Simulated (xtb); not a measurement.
# ZnSi2H6 (Zn(SiH3)2): GFN2-xTB

What is the vertical ionisation energy of ZnSi2H6 (Zn(SiH3)2) at GFN2-xTB? 

Program for the calculation: xtb 6.7.1.

7 further runs of the same task are left out: 3 that didn't finish, 4 set aside as unsound or not needed.

## (1) The molecule

ZnSi2H6: 9 atoms, total charge 0, spin state singlet. SMILES: `[SiH3][Zn][SiH3]`. Geometry: a GFN2-xTB relaxation, a rough one for these elements and not checked as a minimum.

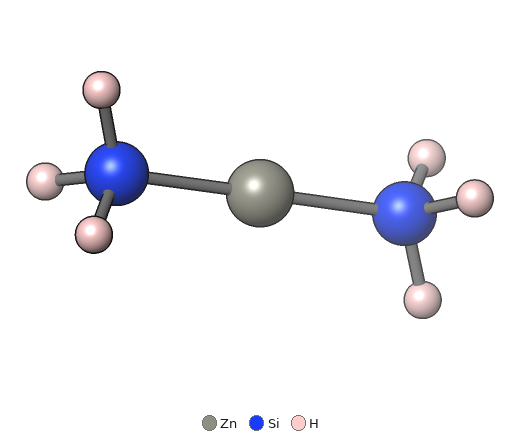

Viewed from a chosen angle; zinc grey, silicon blue, hydrogen pink.

## (2) Energy and forces at GFN2-xTB

File .CHRG:

```
0
```

File .UHF:

```
0
```

File input.xyz:

```xyz
9

Zn     0.01865000     0.01833000     0.00024000
Si     0.00093000    -0.01471000     2.46112000
H      0.86079000    -1.03716000     3.07942000
H     -1.31549000    -0.26900000     3.06949000
H      0.43751000     1.23081000     3.11249000
Si     0.00406000     0.01936000    -2.46084000
H      1.28032000     0.37792000    -3.10060000
H     -0.95544000     0.94798000    -3.08061000
H     -0.33134000    -1.27353000    -3.08071000
```

Run with:

```sh
$ xtb input.xyz --gfn 2 --json --grad > out.txt 2> xtb.err
```

What it wrote:

```text
* xtb version 6.7.1
[...]
          :  # basis functions                  30          :
[...]
          :  # electrons                        16          :
[...]
          :  Hamiltonian                  GFN2-xTB          :
[...]
          :  net charge                          0          :
          :  unpaired electrons                  0          :
[...]
   *** convergence criteria satisfied after 11 iterations ***
[...]
         ::                     SUMMARY                     ::
         :::::::::::::::::::::::::::::::::::::::::::::::::::::
         :: total energy              -7.030557663803 Eh    ::
         :: gradient norm              0.000140342417 Eh/a0 ::
         :: HOMO-LUMO gap              3.702788763759 eV    ::
         ::.................................................::
         :: SCC energy                -7.085167280999 Eh    ::
         :: -> isotropic ES            0.031446864034 Eh    ::
         :: -> anisotropic ES          0.006397885467 Eh    ::
         :: -> anisotropic XC          0.006882628765 Eh    ::
         :: -> dispersion             -0.004969530268 Eh    ::
         :: repulsion energy           0.054609617196 Eh    ::
         :: add. restraining           0.000000000000 Eh    ::
         :: total charge              -0.000000000000 e     ::
         :::::::::::::::::::::::::::::::::::::::::::::::::::::
[...]
         8        2.0000           -0.3253181              -8.8524 (HOMO)
         9                         -0.1892431              -5.1496 (LUMO)
[...]
     #   Z          covCN         q      C6AA      α(0)
     1  30          1.741     0.133   123.800    21.735
     2  14          3.618     0.323   102.358    19.417
     3   1          0.916    -0.130     6.736     4.059
     4   1          0.916    -0.130     6.741     4.061
     5   1          0.916    -0.130     6.732     4.058
     6  14          3.618     0.323   102.359    19.418
     7   1          0.916    -0.130     6.732     4.058
     8   1          0.916    -0.130     6.737     4.060
     9   1          0.916    -0.130     6.743     4.062
[...]
     #   Z sym  total        # sym  WBO       # sym  WBO       # sym  WBO
 ---------------------------------------------------------------------------
     1  30      1.621 --     2      0.691     6      0.691
     2  14      3.589 --     5      0.887     3      0.887     4      0.886
                             1      0.691     6      0.238
     3   1      0.972 --     2      0.887
     4   1      0.972 --     2      0.886
     5   1      0.972 --     2      0.887
     6  14      3.589 --     7      0.887     8      0.887     9      0.886
                             1      0.691     2      0.238
     7   1      0.972 --     6      0.887
     8   1      0.972 --     6      0.887
     9   1      0.972 --     6      0.886
 ---------------------------------------------------------------------------
[...]
molecular dipole:
                 x           y           z       tot (Debye)
 q only:        0.014       0.014       0.001
   full:        0.015       0.015       0.001       0.053
molecular quadrupole (traceless):
[...]
          | TOTAL ENERGY               -7.030557663803 Eh   |
          | GRADIENT NORM               0.000140342417 Eh/α |
          | HOMO-LUMO GAP               3.702788763759 eV   |
           -------------------------------------------------
[...]
```

Standard error:

```text
normal termination of xtb
```

Run time: 0.021 s. Hardware: 1 thread of Arm Neoverse V2, shared host.

## (3) The doublet cation: a single-point energy at GFN2-xTB

File mol.xyz:

```xyz
9
H6Si2Zn
Zn     0.018650     0.018330     0.000240
Si     0.000930    -0.014710     2.461120
H      0.860790    -1.037160     3.079420
H     -1.315490    -0.269000     3.069490
H      0.437510     1.230810     3.112490
Si     0.004060     0.019360    -2.460840
H      1.280320     0.377920    -3.100600
H     -0.955440     0.947980    -3.080610
H     -0.331340    -1.273530    -3.080710
```

Run with:

```sh
$ xtb --chrg 1 --uhf 1 --pop --wbo --sp --gfn2 -P 1 -- mol.xyz | tee xtb.out
```

What it wrote (excerpt; [...] marks lines left out):

```text
* xtb version 6.7.1
[...]
          :  # basis functions                  30          :
[...]
          :  # electrons                        15          :
[...]
          :  Hamiltonian                  GFN2-xTB          :
[...]
          :  net charge                          1          :
          :  unpaired electrons                  1          :
[...]
   *** convergence criteria satisfied after 12 iterations ***
[...]
         ::                     SUMMARY                     ::
         :::::::::::::::::::::::::::::::::::::::::::::::::::::
         :: total energy              -6.612905696201 Eh    ::
         :: gradient norm              0.046327142459 Eh/a0 ::
         :: HOMO-LUMO gap              3.481527881734 eV    ::
         ::.................................................::
         :: SCC energy                -6.667515313397 Eh    ::
         :: -> isotropic ES            0.128070281278 Eh    ::
         :: -> anisotropic ES         -0.004334262114 Eh    ::
         :: -> anisotropic XC          0.006489039852 Eh    ::
         :: -> dispersion             -0.003683509909 Eh    ::
         :: repulsion energy           0.054609617196 Eh    ::
         :: add. restraining           0.000000000000 Eh    ::
         :: total charge               1.000000000000 e     ::
         :::::::::::::::::::::::::::::::::::::::::::::::::::::
[...]
         8        1.0000           -0.5106001             -13.8941 (HOMO)
         9                         -0.3826563             -10.4126 (LUMO)
[...]
molecular dipole:
                 x           y           z       tot (Debye)
 q only:        0.014       0.013       0.001
   full:        0.023       0.023       0.001       0.083
molecular quadrupole (traceless):
[...]
          | TOTAL ENERGY               -6.612905696201 Eh   |
          | GRADIENT NORM               0.046327142459 Eh/α |
          | HOMO-LUMO GAP               3.481527881734 eV   |
           -------------------------------------------------
[...]
```

Standard error:

```text
normal termination of xtb
```

Run time: 0.021 s. Hardware: 1 thread of Arm Neoverse V2, shared host.

## (4) Summary of results

Level: GFN2-xTB.

| quantity | value |
| --- | --- |
| singlet ZnSi2H6: total energy | -7.03056 Eh |
| singlet ZnSi2H6: dipole moment | 0.05 D |
| singlet ZnSi2H6: HOMO energy | -8.85 eV |
| singlet ZnSi2H6: LUMO energy | -5.15 eV |
| singlet ZnSi2H6: HOMO–LUMO gap | 3.70 eV |
| singlet ZnSi2H6: dispersion energy | -13.05 kJ/mol |
| singlet ZnSi2H6: largest force on an atom | 0.004 eV/Å |
| singlet ZnSi2H6: mean polarisability (D4 model) | 84.9 bohr³ |
| doublet cation: total energy | -6.61291 Eh |
| doublet cation: HOMO energy (partly filled) | -13.89 eV |
| doublet cation: LUMO energy | -10.41 eV |
| doublet cation: dispersion energy | -9.67 kJ/mol |
| doublet cation: mean polarisability (D4 model) | 77.1 bohr³ |
| vertical ionisation energy (to the doublet cation) | 11.365 eV |

In words: Removing an electron at fixed nuclei costs 11.36 eV (1097 kJ/mol). No empirical shift is applied, and without it xTB methods put this difference several eV too high.
